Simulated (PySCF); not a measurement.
```yaml
atoms:
  - { symbol: C, position_ang: [2.1092, -1.0018, -1.5393] }
  - { symbol: C, position_ang: [1.2231, -0.5021, -0.7344] }
  - { symbol: C, position_ang: [0.8613, 0.8967, -0.6409] }
  - { symbol: C, position_ang: [-0.0841, 1.3947, 0.1771] }
  - { symbol: B, position_ang: [-1.0166, 0.6290, 1.1409] }
  - { symbol: F, position_ang: [-1.5587, 1.3154, 2.1429] }
  - { symbol: P, position_ang: [-1.4267, -1.2367, 1.0672] }
  - { symbol: H, position_ang: [2.5294, -1.9456, -1.7935] }
  - { symbol: H, position_ang: [0.6664, -1.1545, -0.0287] }
  - { symbol: H, position_ang: [1.4331, 1.5612, -1.2770] }
  - { symbol: H, position_ang: [-0.2085, 2.4727, 0.1659] }
  - { symbol: H, position_ang: [-1.8146, -1.2801, -0.2597] }
  - { symbol: H, position_ang: [-2.7176, -1.1485, 1.5617] }
```

Geometry: GFN2-xTB.

Computed with PySCF 2.14.0, density-fitted response routines, UKS B3LYP, pcH-1 on B C F H P, non-relativistic, mean-field spin-orbit, GIAO.

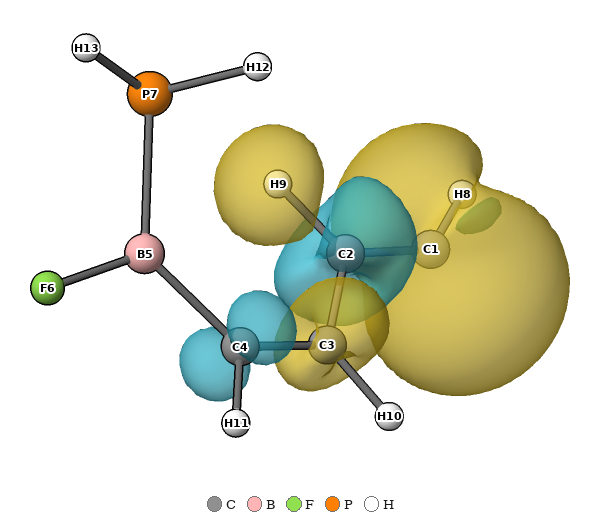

C4H6BFP (SMILES [H]/[C]=C/C=C\B(F)P) (doublet). Isosurfaces of the spin density (α minus β) at +0.015 (yellow) and −0.015 e/Å³ (cyan), seen at an oblique angle.

### Which atoms carry the spin?

The unpaired spin (1 electron) lies mostly on C1 (about 0.8), in electrons by Hirshfeld's partition.

The PySCF run behind this (13 atoms in its input) took 70 s (wall time) on one thread of Arm Neoverse V1, with a peak memory of 0.89 GiB. The host was shared with other jobs, which can slow a run.
